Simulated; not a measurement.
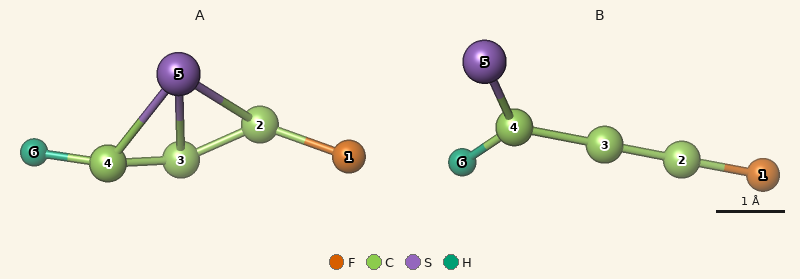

Two geometries of C$_{3}$HFS, drawn at one scale. One is the start of a relaxation, the other its converged end. A ball-and-stick model, seen from a free direction.

Level of theory: UKS B3LYP-D4/def2-SVP. Set-up: collinear spin; force threshold 0.02 eV/Å; at most 50 steps.

Question: Which one is relaxed?

Answer: Structure B is the relaxed one. The run was meant to prepare an end point of a later path (hydrogen shift) calculation, from a guessed geometry; whether the relaxed structure still is that end point isn't judged here. Over 31 accepted moves (33 points after the start) the energy falls by 3.920 eV. The largest force component goes from 8 to 0.018 eV/Å. The line search rejected the trial steps at points 9, 14 of the run, counted from 0. S5 moves most after the best rigid fit: 1.46 Å. By element the largest moves are S 1.46 Å, F 0.77 Å, C 0.63 Å, H 0.45 Å. Near-neighbour distances that change, for instance: C2–S5 2.015 → 3.812 Å, C3–S5 1.981 → 2.710 Å, C4–S5 1.956 → 1.634 Å, C3–C4 1.204 → 1.417 Å. Bonds break, among them: C2–S5 (2.01 → 3.81 Å). Bond angles that change, for instance: C3–C4–S5 73.3° → 125.1°, F1–C2–C3 136.4° → 179.6°, C2–C3–C4 143.7° → 179.9°. Cost: 35 s on 2 threads of AMD EPYC 9R45 96-Core Processor (Zen 5) (shared host), peak memory 0.23 GiB.
